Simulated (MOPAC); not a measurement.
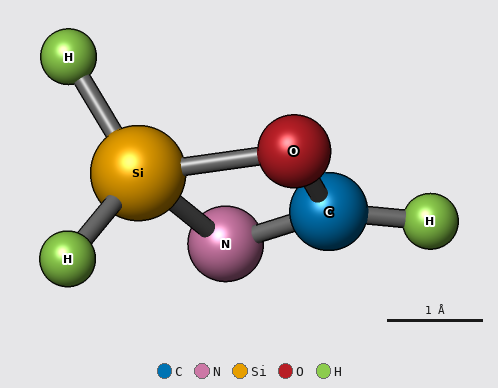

The structure (ball-and-stick view, seen at a tilt). Bond lengths as drawn: C–H 1.09 Å, C–N 1.31 Å, C–O 1.40 Å, H–Si 1.45 Å, N–Si 1.83 Å and O–Si 1.72 Å.

Frequency calculation of CH₃NOSi (part 1 of 2)

- system: CH₃NOSi, SMILES C1=N[SiH2]O1
- method: PM7, closed shell, dispersion built in, COSMO solvent acetonitrile (MOPAC 23.2.5)

The geometry was optimised with PM7.

### The input (ch3nosi.mop)
```
FORCE EPS=35.7 PRECISE THERMO(200,400,100) PM7 AUX(PRECISION=6) T=10M THREADS=1
CH3NOSi frequencies

C      0.000000 1     0.000000 1     0.000000 1
N      1.307708 1     0.000000 1     0.000000 1
Si     1.188776 1     1.824857 1     0.000000 1
O     -0.454081 1     1.324700 1    -0.002725 1
H     -0.768728 1    -0.775176 1     0.000250 1
H      1.612203 1     2.515267 1     1.207047 1
H      1.613635 1     2.518552 1    -1.204951 1
```

Run on 1 thread of Intel Xeon @ 2.50GHz (Skylake/Cascade Lake), 192 GiB of memory available, shared host.

Launch command:
```bash
mopac ch3nosi.mop
```

### Log
```
MOPAC v23.2.5
PM7 CALCULATION RESULTS

 *  PM7        - The PM7 Hamiltonian to be used
 *  EPS=35.7   - USE COSMO IMPLICIT SOLVATION MODEL
 *  PRECISE    - TIGHTER CRITERIA TO BE USED
 *  FORCE      - FORCE CALCULATION SPECIFIED
 *  THREADS=1  - MULTI-THREADING NOT USED
 *  AUX        - OUTPUT AUXILIARY INFORMATION
 *  THERMO     - THERMODYNAMIC QUANTITIES TO BE CALCULATED
FORCE EPS=35.7 PRECISE THERMO(200,400,100) PM7 AUX(PRECISION=6) T=10M THREADS=1
 CH3NOSi frequencies

   ATOM   CHEMICAL          X               Y               Z
  NUMBER   SYMBOL      (ANGSTROMS)     (ANGSTROMS)     (ANGSTROMS)

     1       C          0.00000000  *   0.00000000  *   0.00000000  *
     2       N          1.30770800  *   0.00000000  *   0.00000000  *
     3      Si          1.18877600  *   1.82485700  *   0.00000000  *
     4       O         -0.45408100  *   1.32470000  *  -0.00272500  *
     5       H         -0.76872800  *  -0.77517600  *   0.00025000  *
     6       H          1.61220300  *   2.51526700  *   1.20704700  *
     7       H          1.61363500  *   2.51855200  *  -1.20495100  *

          CARTESIAN COORDINATES

    NO.       ATOM           X           Y           Z

     1         C          0.0000      0.0000      0.0000
     2         N          1.3077      0.0000      0.0000
     3        Si          1.1888      1.8249      0.0000
     4         O         -0.4541      1.3247     -0.0027
     5         H         -0.7687     -0.7752      0.0003
     6         H          1.6122      2.5153      1.2070
     7         H          1.6136      2.5186     -1.2050

           Empirical Formula: C H3 N O Si  =     7 atoms

      MOLECULAR POINT GROUP   :   Cs

      RHF CALCULATION, NO. OF DOUBLY OCCUPIED LEVELS = 11

          HEAT OF FORMATION =     -44.172834 KCALS/MOLE

          CARTESIAN COORDINATE DERIVATIVES

   NUMBER  ATOM         X            Y            Z

     1       C      0.021348    -0.003686     0.190227
     2       N     -0.060628    -0.119135    -0.087731
     3      Si     -0.041703     0.183432     0.129120
     4       O     -0.060978    -0.060367    -0.152663
     5       H      0.011797     0.000715    -0.030829
     6       H      0.083450    -0.042313     0.013424
     7       H      0.046713     0.041353    -0.061548

 DIPOLE           X         Y         Z       TOTAL
 POINT-CHG.     0.302     1.492     0.007     1.522
 HYBRID        -1.060     0.115    -0.002     1.066
 SUM           -0.758     1.607     0.006     1.777

          GRADIENT NORM =   0.40330

          MOLECULAR WEIGHT =   73.13

          ROTATIONAL CONSTANTS IN CM(-1)

          A =    0.43057240   B =    0.26404456   C =    0.17355416

           PRINCIPAL MOMENTS OF INERTIA IN UNITS OF 10**(-40)*GRAM-CM**2

          A =       65.0129   B =      106.0153   C =      161.2912

          ORIENTATION OF MOLECULE IN FORCE CALCULATION

    NO.       ATOM         X         Y         Z

     1          C      -0.6416   -1.0494    0.0006
     2          N       0.6661   -1.0494    0.0006
     3         Si       0.5472    0.7755    0.0006
     4          O      -1.0956    0.2753   -0.0022
     5          H      -1.4103   -1.8246    0.0008
     6          H       0.9706    1.4659    1.2076
     7          H       0.9721    1.4692   -1.2044

    FIRST DERIVATIVES WILL BE USED IN THE CALCULATION OF SECOND DERIVATIVES

          ESTIMATED TIME TO COMPLETE CALCULATION =        0.98 SECONDS

    FOR POINT-GROUP Cs   THERE ARE   2 UNIQUE SYMMETRY FUNCTIONS.

 STEP:   1 TIME =     0.03 SECS, INTEGRAL =      0.03 TIME LEFT:    599.96
 STEP:   2 TIME =     0.03 SECS, INTEGRAL =      0.05 TIME LEFT:    599.93
 STEP:   3 TIME =     0.03 SECS, INTEGRAL =      0.08 TIME LEFT:    599.91
 STEP:   4 TIME =     0.02 SECS, INTEGRAL =      0.11 TIME LEFT:    599.88
 STEP:   5 TIME =     0.03 SECS, INTEGRAL =      0.13 TIME LEFT:    599.86
 STEP:   6 TIME =     0.03 SECS, INTEGRAL =      0.16 TIME LEFT:    599.82
 STEP:   7 TIME =     0.03 SECS, INTEGRAL =      0.19 TIME LEFT:    599.80
 STEP:   8 TIME =     0.03 SECS, INTEGRAL =      0.22 TIME LEFT:    599.77
 STEP:   9 TIME =     0.03 SECS, INTEGRAL =      0.25 TIME LEFT:    599.74
 STEP:  10 TIME =     0.03 SECS, INTEGRAL =      0.27 TIME LEFT:    599.71
 STEP:  11 TIME =     0.03 SECS, INTEGRAL =      0.30 TIME LEFT:    599.69
 STEP:  12 TIME =     0.03 SECS, INTEGRAL =      0.33 TIME LEFT:    599.66
 STEP:  13 TIME =     0.03 SECS, INTEGRAL =      0.36 TIME LEFT:    599.63
 STEP:  14 TIME =     0.03 SECS, INTEGRAL =      0.38 TIME LEFT:    599.61
 STEP:  15 TIME =     0.03 SECS, INTEGRAL =      0.41 TIME LEFT:    599.58
 STEP:  16 TIME =     0.03 SECS, INTEGRAL =      0.44 TIME LEFT:    599.55
 STEP:  17 TIME =     0.03 SECS, INTEGRAL =      0.46 TIME LEFT:    599.52
 STEP:  18 TIME =     0.02 SECS, INTEGRAL =      0.49 TIME LEFT:    599.50
 STEP:  19                       INTEGRAL =      0.49 TIME LEFT:    599.50
 STEP:  20                       INTEGRAL =      0.49 TIME LEFT:    599.50
 STEP:  21                       INTEGRAL =      0.49 TIME LEFT:    599.50

(To convert to Hartree/Bohr^2, multiply by (10^(-21) x N x a0^2)/(4.184 x 627.51) =  0.0642)

           FORCE MATRIX IN MILLIDYNES/ANGSTROM

                  C  1       N  2      Si  3       O  4       H  5       H  6
 ------------------------------------------------------------------------------
     C    1  15.232580
     N    2   9.715084  12.474436
    Si    3   2.072099   3.360131   9.118209
     O    4   3.903117   2.399199   2.992798   7.183798
     H    5   3.355483   0.605807   0.208033   0.573909   4.060499
     H    6   0.056711   0.183667   2.903293   0.192425   0.013408   3.066197
     H    7   0.060164   0.181743   2.902663   0.195063   0.013679   0.150387

                  H  7
 ------------------
     H    7   3.066197

          HEAT OF FORMATION =     -44.172834 KCALS/MOLE

          ZERO POINT ENERGY      24.698 KCAL/MOL

           NORMAL COORDINATE ANALYSIS (Total motion = 1 Angstrom)

   Root No.       1         2         3         4         5         6         7         8

                 1 A"      2 A"      1 A'      3 A"      2 A'      3 A'      4 A'      5 A'

                 291.2     544.1     607.0     622.6     654.3     695.2     791.3     928.7

           1   -0.0001   -0.0000   -0.1197    0.0000   -0.0097   -0.0024   -0.0044   -0.0731
           2    0.0001    0.0000   -0.0760   -0.0000   -0.0192   -0.0668   -0.0064   -0.1265
           3    0.0993   -0.0043   -0.0002   -0.0190   -0.0000    0.0000   -0.0000    0.0001
           4    0.0001   -0.0001   -0.1228   -0.0001   -0.0161   -0.0262   -0.0025   -0.0673
           5   -0.0000    0.0000    0.0415    0.0000   -0.0624   -0.0528   -0.0047    0.2664
           6   -0.0715    0.0370   -0.0002    0.0491   -0.0000   -0.0000    0.0000   -0.0001
           7   -0.0000    0.0000    0.1331    0.0001   -0.0076   -0.0502   -0.0002   -0.0247
           8    0.0000   -0.0000    0.1094   -0.0000    0.0155    0.0609   -0.0175   -0.0866
           9    0.0128    0.0015    0.0001   -0.0499   -0.0000   -0.0001    0.0000   -0.0001
          10    0.0001    0.0000   -0.0316   -0.0001    0.0785    0.0814   -0.0155    0.1604
          11   -0.0000   -0.0000   -0.1722    0.0000    0.0150    0.0009   -0.0040    0.0283
          12   -0.0704   -0.0293    0.0000    0.0418    0.0001    0.0001   -0.0001    0.0002
          13   -0.0004    0.0000   -0.0311    0.0002   -0.0906   -0.0877    0.0014    0.0299
          14    0.0002    0.0000   -0.1578   -0.0001    0.0618    0.0229   -0.0132   -0.2062
          15    0.3029   -0.0287   -0.0000   -0.0905   -0.0002   -0.0001    0.0000    0.0004
          16   -0.0704    0.3886   -0.0214   -0.1705   -0.3028    0.2933    0.1694   -0.0414
          17   -0.1621   -0.2261    0.0861   -0.2811    0.1822   -0.1021    0.3533   -0.0128
          18    0.1336   -0.0051    0.0654    0.1801    0.0078   -0.0253   -0.2597   -0.0401
          19    0.0700   -0.3886   -0.0212    0.1700   -0.3029    0.2932    0.1687   -0.0415
          20    0.1623    0.2260    0.0861    0.2813    0.1823   -0.1021    0.3536   -0.0130
          21    0.1336   -0.0064   -0.0655    0.1802   -0.0088    0.0262    0.2598    0.0397

   Root No.       9        10        11        12        13        14        15

                 4 A"      6 A'      7 A'      8 A'      5 A"      9 A'     10 A'

                 970.6    1070.5    1164.0    1660.9    2295.8    2308.6    2671.7

           1    0.0002    0.0272   -0.0493    0.3125   -0.0000   -0.0000   -0.0595
           2   -0.0001   -0.1288    0.1379    0.0430    0.0000    0.0007   -0.0515
           3   -0.1458    0.0001   -0.0002    0.0003   -0.0002   -0.0000   -0.0001
           4   -0.0001   -0.0232   -0.0249   -0.2833   -0.0000   -0.0006    0.0068
           5    0.0000   -0.0383   -0.0350    0.0199   -0.0000    0.0007   -0.0015
           6    0.0384    0.0001   -0.0000   -0.0003   -0.0004   -0.0001    0.0000
           7   -0.0000    0.0222   -0.0237   -0.0005    0.0000   -0.0101   -0.0001
           8    0.0000    0.0195   -0.0023   -0.0180   -0.0000   -0.0165    0.0002
           9    0.0023    0.0000   -0.0000    0.0001   -0.0281    0.0000    0.0000
          10   -0.0000   -0.0562    0.0659    0.0047    0.0000    0.0007   -0.0009
          11    0.0000    0.1209   -0.0419   -0.0339    0.0000   -0.0006   -0.0010
          12    0.0227   -0.0002    0.0001   -0.0002   -0.0003    0.0000   -0.0000
          13   -0.0011    0.3532    0.5073    0.1883   -0.0000    0.0038    0.6318
          14    0.0005   -0.4324   -0.4153    0.2403    0.0000    0.0029    0.6480
          15    0.7776    0.0008    0.0009   -0.0001   -0.0002   -0.0000    0.0005
          16    0.0063   -0.0405    0.0200   -0.0170    0.1444    0.1372   -0.0009
          17   -0.0016    0.0180   -0.0061    0.0046    0.2364    0.2242   -0.0014
          18    0.0011    0.0257   -0.0163   -0.0125    0.3986    0.4097   -0.0035
          19   -0.0063   -0.0403    0.0200   -0.0167   -0.1454    0.1383   -0.0009
          20    0.0016    0.0178   -0.0060    0.0046   -0.2360    0.2238   -0.0014
          21    0.0011   -0.0259    0.0164    0.0127    0.3985   -0.4095    0.0035

           MASS-WEIGHTED COORDINATE ANALYSIS (NORMAL COORDINATES)

   Root No.       1         2         3         4         5         6         7         8

                 1 A"      2 A"      1 A'      3 A"      2 A'      3 A'      4 A'      5 A'

                 291.2     544.1     607.0     622.6     654.3     695.2     791.3     928.7

           1   -0.0007   -0.0000   -0.3048    0.0002   -0.0506   -0.0108   -0.0225   -0.1784
           2    0.0003    0.0000   -0.1935   -0.0001   -0.1006   -0.3021   -0.0329   -0.3088
           3    0.5047   -0.0224   -0.0004   -0.1008   -0.0000    0.0002   -0.0000    0.0002
           4    0.0006   -0.0004   -0.3378   -0.0003   -0.0912   -0.1279   -0.0140   -0.1773
           5   -0.0002    0.0001    0.1142    0.0002   -0.3529   -0.2580   -0.0259    0.7021
           6   -0.3922    0.2083   -0.0005    0.2809   -0.0002   -0.0001    0.0002   -0.0004
           7   -0.0002    0.0001    0.5183    0.0005   -0.0606   -0.3470   -0.0016   -0.0921
           8    0.0001   -0.0001    0.4260   -0.0002    0.1243    0.4212   -0.1370   -0.3230
           9    0.0996    0.0121    0.0006   -0.4041   -0.0001   -0.0007    0.0001   -0.0003
          10    0.0006    0.0003   -0.0929   -0.0004    0.4743    0.4248   -0.0915    0.4518
          11   -0.0003   -0.0000   -0.5064    0.0001    0.0905    0.0048   -0.0236    0.0798
          12   -0.4128   -0.1763    0.0001    0.2560    0.0009    0.0006   -0.0003    0.0005
          13   -0.0006    0.0000   -0.0230    0.0002   -0.1373   -0.1149    0.0020    0.0212
          14    0.0002    0.0000   -0.1164   -0.0001    0.0937    0.0300   -0.0195   -0.1457
          15    0.4458   -0.0434   -0.0000   -0.1390   -0.0002   -0.0002    0.0000    0.0003
          16   -0.1035    0.5872   -0.0158   -0.2618   -0.4591    0.3842    0.2509   -0.0292
          17   -0.2385   -0.3416    0.0636   -0.4317    0.2762   -0.1338    0.5233   -0.0090
          18    0.1965   -0.0077    0.0483    0.2765    0.0118   -0.0331   -0.3846   -0.0284
          19    0.1030   -0.5871   -0.0156    0.2610   -0.4592    0.3841    0.2499   -0.0293
          20    0.2388    0.3415    0.0635    0.4320    0.2763   -0.1337    0.5237   -0.0092
          21    0.1965   -0.0097   -0.0483    0.2768   -0.0133    0.0343    0.3847    0.0281

   Root No.       9        10        11        12        13        14        15

                 4 A"      6 A'      7 A'      8 A'      5 A"      9 A'     10 A'

                 970.6    1070.5    1164.0    1660.9    2295.8    2308.6    2671.7
```

Timing: the MOPAC run behind this (7 atoms in its input) took 0.54 s of wall time on one thread of Intel Xeon Platinum 8259CL (Skylake/Cascade Lake). The machine was shared with other jobs, which can slow a run.
